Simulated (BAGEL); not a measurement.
# C4H5NS (4-methylthiazole): HF/cc-pVDZ (density fitting with cc-pvqz-jkfit)

Aim: the energy change on altering one bond length of C4H5NS (4-methylthiazole) at HF/cc-pVDZ (density fitting with cc-pvqz-jkfit), from 2 runs. 

The calculation is run with BAGEL 1.2.2.

4 further runs of the same task are left out: 4 set aside as unsound or not needed. Runs told in other sessions of the task aren't counted.

## 1. Starting point

The species is C4H5NS (11 atoms), meant as a singlet with charge 0. SMILES: `Cc1cscn1`. Geometry: relaxed at PBE0-D4/def2-TZVP.

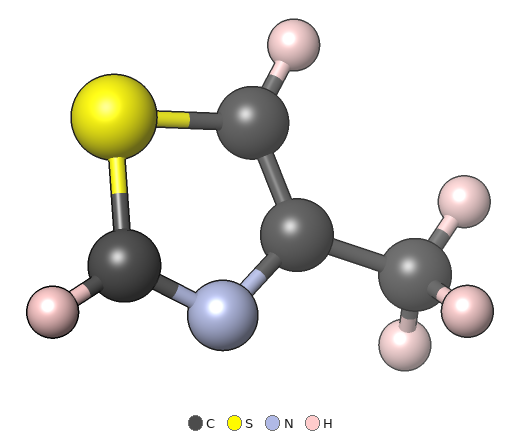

Viewed from a chosen angle; carbon dark grey, sulfur yellow, nitrogen light blue, hydrogen pink.

## 2. The energy at HF/cc-pVDZ (density fitting with cc-pvqz-jkfit)

input.json

```json
{ "bagel": [

{
  "title": "molecule",
  "basis": "cc-pvdz.json",
  "df_basis": "cc-pvqz-jkfit",
  "angstrom": "true",
  "geometry": [
    { "atom": "C", "xyz": [      -0.155530,      -0.666320,       1.518990 ] },
    { "atom": "C", "xyz": [      -0.003900,      -0.072780,       0.162910 ] },
    { "atom": "C", "xyz": [       1.169270,       0.106410,      -0.509790 ] },
    { "atom": "S", "xyz": [       0.875360,       0.820730,      -2.030410 ] },
    { "atom": "C", "xyz": [      -0.800420,       0.835050,      -1.671840 ] },
    { "atom": "N", "xyz": [      -1.117050,       0.348180,      -0.514750 ] },
    { "atom": "H", "xyz": [       0.809730,      -0.954010,       1.935740 ] },
    { "atom": "H", "xyz": [      -0.796440,      -1.550270,       1.478700 ] },
    { "atom": "H", "xyz": [      -0.630230,       0.047350,       2.196530 ] },
    { "atom": "H", "xyz": [       2.168130,      -0.142950,      -0.187360 ] },
    { "atom": "H", "xyz": [      -1.518920,       1.228610,      -2.378740 ] }
  ]
},

{
  "title": "hf"
},

{
  "title": "print",
  "file": "orbitals.molden",
  "orbitals": "true"
}

]}
```

The basis set cc-pVDZ is read from a file made from the Basis Set Exchange's data (not shown).

The run is started by

```console
$ BAGEL_NUM_THREADS=1 BAGEL input.json > input.out
```

Output:

```text
* using 1 threads per process

  ===============================================================
  ===============================================================

  *** Geometry ***

  { "atom" : "C", "xyz" : [     -0.293909,     -1.259162,      2.870475 ] },
  { "atom" : "C", "xyz" : [     -0.007370,     -0.137534,      0.307855 ] },
  { "atom" : "C", "xyz" : [      2.209600,      0.201086,     -0.963363 ] },
  { "atom" : "S", "xyz" : [      1.654191,      1.550955,     -3.836919 ] },
  { "atom" : "C", "xyz" : [     -1.512575,      1.578016,     -3.159320 ] },
  { "atom" : "N", "xyz" : [     -2.110919,      0.657965,     -0.972737 ] },
  { "atom" : "H", "xyz" : [      1.530168,     -1.802818,      3.658018 ] },
  { "atom" : "H", "xyz" : [     -1.505053,     -2.929586,      2.794338 ] },
  { "atom" : "H", "xyz" : [     -1.190962,      0.089479,      4.150840 ] },
  { "atom" : "H", "xyz" : [      4.097172,     -0.270136,     -0.354059 ] },
  { "atom" : "H", "xyz" : [     -2.870343,      2.321736,     -4.495167 ] },

  Number of auxiliary basis functions:      933

  Since a DF basis is specified, we compute 2- and 3-index integrals:
    o Being stored without compression. Storage requirement is 0.095 GB

  Number of basis functions:      113
  Number of electrons      :       52

    * METHOD: MOLECULE                             1.27

  *** RHF ***

  === Nuclear Repulsion ===
   275.4246315555

      * DIIS with orbital gradients will be used.

  === RHF iteration (cc-pvdz.json) ===
      0       -606.12433555          0.01336300           0.37
      1       -606.26417027          0.00995799           0.35
      2       -606.35871901          0.00190237           0.35
      3       -606.36384318          0.00066502           0.35
      4       -606.36446040          0.00016231           0.35
      5       -606.36455571          0.00007983           0.35
      6       -606.36457678          0.00004342           0.35
      7       -606.36458380          0.00001031           0.35
      8       -606.36458409          0.00000521           0.35
      9       -606.36458413          0.00000208           0.35
     10       -606.36458414          0.00000107           0.35
     11       -606.36458414          0.00000039           0.35
     12       -606.36458414          0.00000021           0.35
     13       -606.36458414          0.00000009           0.35
     14       -606.36458414          0.00000005           0.35
     15       -606.36458414          0.00000002           0.35
     16       -606.36458414          0.00000001           0.35
     17       -606.36458414          0.00000001           0.35
    * SCF iteration converged.

    * Permanent dipole moment:
           (   -0.439623,     0.031915,     0.030774) a.u.

    * METHOD: HF                                   6.97

    * METHOD: PRINT                                0.03

  ===============================================================
```

Wall time 8.7 s (1 thread of Arm Neoverse V1, shared host); peak memory 0.29 GiB.

## 3. The distorted shape at the same level

input.json

```json
{ "bagel" : [

{
  "title" : "molecule",
  "basis" : "cc-pvdz.json",
  "df_basis" : "cc-pvqz-jkfit",
  "angstrom" : true,
  "geometry" : [
    { "atom" : "C", "xyz" : [       0.224213,      -1.237230,       0.976982 ] },
    { "atom" : "C", "xyz" : [       0.375843,      -0.643690,      -0.379098 ] },
    { "atom" : "C", "xyz" : [       1.549013,      -0.464500,      -1.051798 ] },
    { "atom" : "S", "xyz" : [       1.255103,       0.249820,      -2.572418 ] },
    { "atom" : "C", "xyz" : [      -0.420677,       0.264140,      -2.213848 ] },
    { "atom" : "N", "xyz" : [      -0.737307,      -0.222730,      -1.056758 ] },
    { "atom" : "H", "xyz" : [       1.189473,      -1.524920,       1.393732 ] },
    { "atom" : "H", "xyz" : [      -0.416697,      -2.121180,       0.936692 ] },
    { "atom" : "H", "xyz" : [      -0.630230,       0.047350,       2.196530 ] },
    { "atom" : "H", "xyz" : [       2.547873,      -0.713860,      -0.729368 ] },
    { "atom" : "H", "xyz" : [      -1.139177,       0.657700,      -2.920748 ] }
  ]
},

{
  "title" : "hf"
},

{
  "title" : "print",
  "file" : "orbitals.molden",
  "orbitals" : true
}

]}
```

The basis set cc-pVDZ is read from a file made from the Basis Set Exchange's data (not shown).

The run is started by

```console
$ BAGEL_NUM_THREADS=1 BAGEL input.json > input.out
```

Output:

```text
* using 1 threads per process

  ===============================================================
  ===============================================================

  *** Geometry ***

  { "atom" : "C", "xyz" : [      0.423701,     -2.338026,      1.846228 ] },
  { "atom" : "C", "xyz" : [      0.710240,     -1.216398,     -0.716391 ] },
  { "atom" : "C", "xyz" : [      2.927210,     -0.877778,     -1.987610 ] },
  { "atom" : "S", "xyz" : [      2.371801,      0.472091,     -4.861166 ] },
  { "atom" : "C", "xyz" : [     -0.794964,      0.499152,     -4.183566 ] },
  { "atom" : "N", "xyz" : [     -1.393308,     -0.420899,     -1.996983 ] },
  { "atom" : "H", "xyz" : [      2.247778,     -2.881681,      2.633772 ] },
  { "atom" : "H", "xyz" : [     -0.787443,     -4.008449,      1.770091 ] },
  { "atom" : "H", "xyz" : [     -1.190962,      0.089479,      4.150840 ] },
  { "atom" : "H", "xyz" : [      4.814782,     -1.349000,     -1.378306 ] },
  { "atom" : "H", "xyz" : [     -2.152733,      1.242873,     -5.519414 ] },

  Number of auxiliary basis functions:      933

  Since a DF basis is specified, we compute 2- and 3-index integrals:
    o Being stored without compression. Storage requirement is 0.095 GB

  Number of basis functions:      113
  Number of electrons      :       52

    * METHOD: MOLECULE                             1.28

  *** RHF ***

  === Nuclear Repulsion ===
   272.8764300854

      * DIIS with orbital gradients will be used.

  === RHF iteration (cc-pvdz.json) ===
      0       -605.96883730          0.01342318           0.37
      1       -606.10655808          0.01074791           0.36
      2       -606.21768565          0.00185947           0.33
      3       -606.22316437          0.00070267           0.35
      4       -606.22388368          0.00017885           0.34
      5       -606.22400947          0.00007629           0.35
      6       -606.22403179          0.00003876           0.35
      7       -606.22403593          0.00001128           0.35
      8       -606.22403635          0.00000542           0.35
      9       -606.22403642          0.00000205           0.35
     10       -606.22403643          0.00000080           0.35
     11       -606.22403643          0.00000038           0.36
     12       -606.22403643          0.00000022           0.35
     13       -606.22403643          0.00000008           0.34
     14       -606.22403643          0.00000005           0.35
     15       -606.22403643          0.00000002           0.35
     16       -606.22403643          0.00000001           0.36
     17       -606.22403643          0.00000000           0.37
    * SCF iteration converged.

    * Permanent dipole moment:
           (   -0.718028,     0.273293,     0.585414) a.u.

    * METHOD: HF                                   6.97

    * METHOD: PRINT                                0.03

  ===============================================================
```

Run time: 8.7 s. Hardware: 1 thread of Arm Neoverse V1, shared host; peak memory 0.29 GiB.

## 4. Outcome

At HF/cc-pVDZ (density fitting with cc-pvqz-jkfit):

| quantity | value |
| --- | --- |
| first shape: total energy | -606.36458 Eh |
| first shape: dipole moment | 1.12 D |
| first shape: HOMO energy | -8.98 eV |
| first shape: LUMO energy | 3.32 eV |
| first shape: HOMO–LUMO gap | 12.31 eV |
| distorted shape: total energy | -606.22404 Eh |
| distorted shape: dipole moment | 2.46 D |
| distorted shape: HOMO energy | -8.80 eV |
| distorted shape: LUMO energy | 1.74 eV |
| distorted shape: HOMO–LUMO gap | 10.53 eV |
| energy change with the C1–H9 bond stretched from 1.093 to 1.967 Å | 3.824 eV |

What this shows: With the C1–H9 bond stretched from 1.093 to 1.967 Å the energy rises by 3.82 eV (88 kcal/mol). The first shape isn't relaxed at this level, so the change isn't measured from a minimum. A restricted reference can't describe the breaking bond well at this length.
